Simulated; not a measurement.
CH5FSi···H2O

```xyz
11

Si   -0.5477   -0.0215   -1.1408
O     0.9232    1.6782    1.4218
H    -0.7481   -0.7211   -2.4554
H    -1.6060    1.0239   -0.9472
C    -0.4471   -1.2108    0.2968
H     1.1611    1.6417    0.4716
F     0.9071    0.7770   -1.2706
H     1.6380    1.1563    1.8319
H     0.3148   -1.9971    0.1230
H    -1.4252   -1.7032    0.4738
H    -0.1702   -0.6231    1.1952
```

Theory: RKS PBE/def2-SVP.

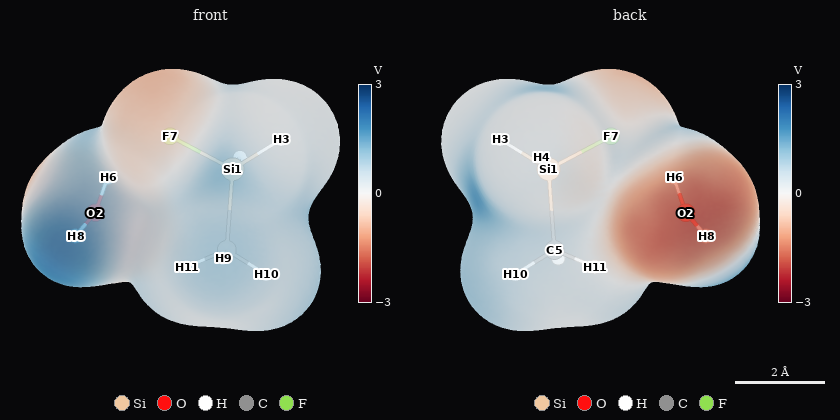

Figure 1. The molecular electrostatic potential painted on the density surface at 0.002 e/bohr³, seen from the front and from behind; the colour scale runs from red (negative) to blue (positive).

Question: Describe the electrostatic potential map.

Answer: The most negative region (about −1.8 V) lies over O2, the most positive (about +2.0 V) over H8. O2 is a likely acceptor of a hydrogen bond.

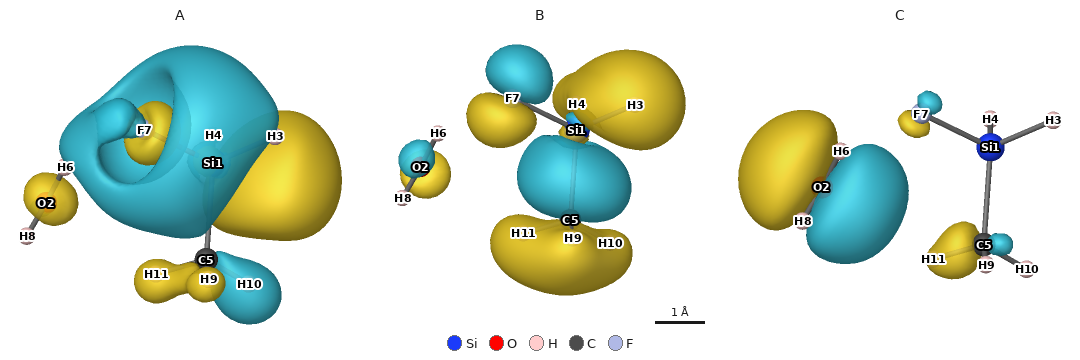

Figure 2. Three frontier orbitals at ±0.08 Å⁻³ᐟ² (yellow and cyan are the two phases), in no order.

Question: Which picture is the HOMO−1, the HOMO and the LUMO?

Answer: B is the HOMO−1 (−7.78 eV). By Hirshfeld shares it lies mainly on C5 (about 35 %), Si1 (about 25 %), F7 (about 15 %) and H3 (about 15 %). C is the HOMO (−6.39 eV). Its weight (Hirshfeld) is mainly on O2 (about 85 %); largely a lone pair of O2. A is the LUMO (−0.22 eV). It lies mainly on Si1 (about 55 %), F7 (about 15 %), C5 (about 5 %), H3 (about 5 %) and H4 (about 5 %).

Question: What is the HOMO–LUMO gap?

Answer: 6.17 eV between the orbital energies.

Time and hardware: the PBE/def2-SVP relaxation behind this (11 atoms in its input) took 19 s of wall time on 2 threads of Intel Xeon 6975P-C (Granite Rapids), with a peak memory of 0.17 GiB. Launch command: `dft run input.yaml --threads 2 --pin off --max-ram 3072MiB --backend cpu --events-out ev --progress --plain --runs-dir out`. The host was shared, so the time is rough. The program was a development build.
